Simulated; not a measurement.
# How long must the leads be? bond stretched by 1.0 Å, between Au atomic chains, part 3 of 3

Wanted: the current on a ladder of lead lengths and box widths.

DFT PBE, plane waves, PAW; current against voltage, self-consistent under bias.

So far, largest misfit of the leads (meV): step 2 (the sweep under bias, lead atoms 11, setting 11 lead atoms, box 7 Å) 131; step 4 (the sweep under bias, lead atoms 9) 426; step 5 (the sweep under bias, lead atoms 16) 130; step 6 (the sweep under bias, 22 atoms) 113; step 7 (current against voltage, lead atoms 16) 123.

### 8. The sweep under bias, 22 atoms (run 2)

System of this step: bond stretched by 1.0 Å, between Au atomic chains. The cell holds 22 atoms: 22 Au. Its edges and angles: a = 9.000 Å, b = 9.000 Å, c = 69.600 Å, α = 90.0°, β = 90.0°, γ = 90.0°. Electrodes: Au atomic chain; the apex atoms were set 3.600 Å apart. Regions: lower lead, 11 atoms (11 Au); upper lead, 11 atoms (11 Au). Vacuum lies along a, b and c.

The sweep is repeated with 11 lead atoms, box 9 Å: longer leads should bring the reservoirs nearer to the perfect lead, and the box width changes both the screening and the coupling to the images.

The input, input.yaml:

```yaml
crystal:
  lattice:
    - [9.0, 0.0, 0.0]
    - [0.0, 9.0, 0.0]
    - [0.0, 0.0, 69.6]
  atoms:
    - { symbol: Au, position: [0.5, 0.5, 0.0] }
    - { symbol: Au, position: [0.5, 0.5, 0.037356322] }
    - { symbol: Au, position: [0.5, 0.5, 0.074712644] }
    - { symbol: Au, position: [0.5, 0.5, 0.112068966] }
    - { symbol: Au, position: [0.5, 0.5, 0.149425287] }
    - { symbol: Au, position: [0.5, 0.5, 0.186781609] }
    - { symbol: Au, position: [0.5, 0.5, 0.224137931] }
    - { symbol: Au, position: [0.5, 0.5, 0.261494253] }
    - { symbol: Au, position: [0.5, 0.5, 0.298850575] }
    - { symbol: Au, position: [0.5, 0.5, 0.336206897] }
    - { symbol: Au, position: [0.5, 0.5, 0.373563218] }
    - { symbol: Au, position: [0.5, 0.5, 0.425287356] }
    - { symbol: Au, position: [0.5, 0.5, 0.462643678] }
    - { symbol: Au, position: [0.5, 0.5, 0.5] }
    - { symbol: Au, position: [0.5, 0.5, 0.537356322] }
    - { symbol: Au, position: [0.5, 0.5, 0.574712644] }
    - { symbol: Au, position: [0.5, 0.5, 0.612068966] }
    - { symbol: Au, position: [0.5, 0.5, 0.649425287] }
    - { symbol: Au, position: [0.5, 0.5, 0.686781609] }
    - { symbol: Au, position: [0.5, 0.5, 0.724137931] }
    - { symbol: Au, position: [0.5, 0.5, 0.761494253] }
    - { symbol: Au, position: [0.5, 0.5, 0.798850575] }
kpoints:
  mp_grid: { grid: [1, 1, 1] }
scf:
  occupations: { method: fermi_dirac, width: 0.1 }
hamiltonian:
  xc: pbe
output:
  current_voltage:
    leads: [[4, 5], [16, 17]]
    bias: [0.5, 1.0]
    electrode_ends: [10, 11]
    kmesh: [1, 1]
  write_potential: true
  write_density: true
  volumetric_format: npy
basis:
  ecutwfc: "340 eV"
```

The run is started by

```console
> dft run input.yaml --threads 8 --pin off --max-ram 16384MiB --backend cpu --events-out ev --progress --plain --runs-dir out
```

Numbers of over 12 decimals in the logs are rounded to 6 here.

The program printed:

```text
[...]
Crystal: 22 atoms, lattice volume = 5637.600 Å³
Basis set: ecut = 340 eV, 80329 PW (Γ)
Bands: 251, of which v1, the nominal top of the filled ones, is band 209 counted from 1 (208 counted from 0)
Symmetry: 16 space group operations
[...]
k-points: 1
[...]
E sigma→0 (E₀):  -289250.563419 eV
Entropy (-TS):   -0.950326 eV (-43.197 meV/atom)
Fermi energy:    -4.557772 eV
[...]
--- Band table (eV) ---
  k-point 0: bands = [... 205 lower, -4.7343, -4.7343, -4.7249, -4.7249, -4.7186, -4.4109, -4.2535, -3.7255, ... 38 higher]
--- Current–voltage curve ---
[...]
electrodes : end at 95.60 and 99.20 Å
  density    : 315 bands, filled at a thermal energy of 2.585e-2 eV; current at 300 K
[...]
At 0 V the conductance is 6.2248e-5 S, 7.6850e13 S/m².
[key lines of the parts left out:]
SCF converged after 12 iterations
Free energy (F): -289251.038582 eV
```

Run time: 32 min. Hardware: 8 threads of Arm Neoverse N1, shared host; peak memory 6.3 GiB; 3.8 h of CPU time.

Cell area 81.000 Å^2. The current through one cell by bias:

```tsv
bias (V)	current through one cell (μA)
0.000	0
0.500	22.8
1.000	41.6
```

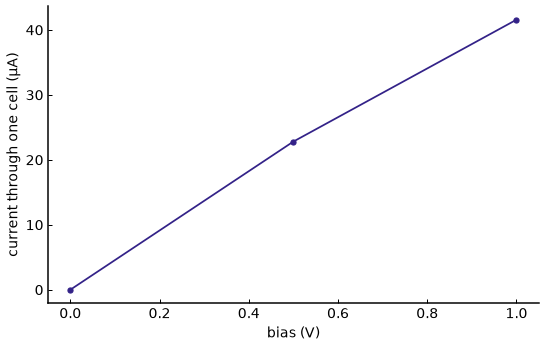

Current through one cell against bias.

The zero-bias conductance is 0.803 G₀; current over voltage goes 0.589 at +0.5 V and 0.537 at +1 V in the same unit. The leads' misfit reaches 134 meV.

### 9. Side by side

Times are for 8 threads of Arm Neoverse N1, shared host. The runs compared:

```tsv
no.	setting	current at the highest bias (μA)	conductance at zero bias (G₀)	largest misfit of the leads (meV)	time	memory (GiB)
1	11 lead atoms, box 7 Å	42.18	0.8141	130.8	13 min	3.5
2	7 lead atoms, box 7 Å	41.86	0.6960	656.8	7.7 min	2.3
3	9 lead atoms, box 7 Å	42.02	0.7991	426.0	9.2 min	2.7
4	16 lead atoms, box 7 Å	42.12	0.7406	129.5	26 min	6.1
5	11 lead atoms, box 5.5 Å	44.02	0.8578	113.3	7.4 min	2.4
6	16 lead atoms, box 5.5 Å	44.27	0.7748	123.1	16 min	4.1
7	11 lead atoms, box 9 Å	41.58	0.8034	134.1	32 min	6.3
```

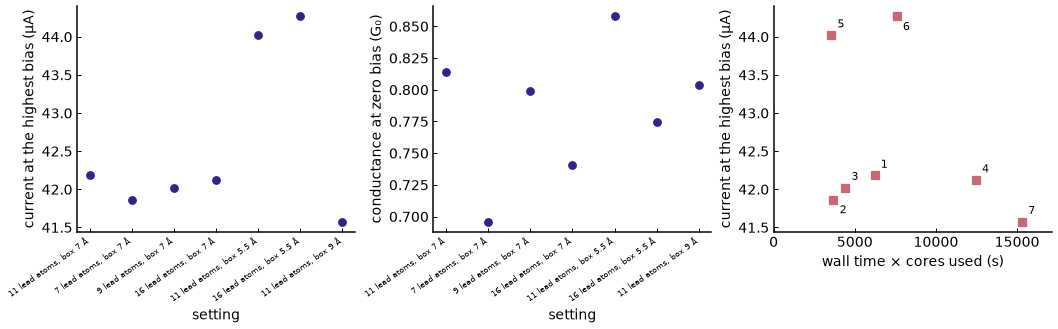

The series as plots; the last panel sets the first result against cost, with the runs numbered as in the table.

### 10. What came out

```json
{
 "current at the highest bias, 11 lead atoms, box 7 Å": "42.2 μA (misfit 131 meV)",
 "current at the highest bias, 7 lead atoms, box 7 Å": "41.9 μA (misfit 657 meV)",
 "current at the highest bias, 9 lead atoms, box 7 Å": "42.0 μA (misfit 426 meV)",
 "current at the highest bias, 16 lead atoms, box 7 Å": "42.1 μA (misfit 130 meV)",
 "current at the highest bias, 11 lead atoms, box 5.5 Å": "44.0 μA (misfit 113 meV)",
 "current at the highest bias, 16 lead atoms, box 5.5 Å": "44.3 μA (misfit 123 meV)",
 "current at the highest bias, 11 lead atoms, box 9 Å": "41.6 μA (misfit 134 meV)"
}
```

**Reading.** At one box width the leads' length moves the current at the highest bias by 0.8 % (box 7 Å) and 0.6 % (box 5.5 Å), while the mean current by box width is 44.1 μA (box 5.5 Å), 42.0 μA (box 7 Å) and 41.6 μA (box 9 Å). With 11 lead atoms the misfit is 131 meV (box 7 Å), 113 meV (box 5.5 Å) and 134 meV (box 9 Å). A change of box width also changes the coupling of the chain to its images, so it makes another system. The junction was not relaxed. Transport is coherent and elastic here: the atoms are frozen, so scattering by vibrations plays no part. Spin-orbit coupling is left out, which matters for the bands of heavy atoms.

[Logs are printed without paths, hosts, clocks, repeated set-up lines and the standing remarks that a program may print on its own settings, such as how far it seeks lower states.]

[Hosts, paths, dates, database ids (printed as entryN), source tags and the programs' standing remarks are cut or masked in the printed files.]
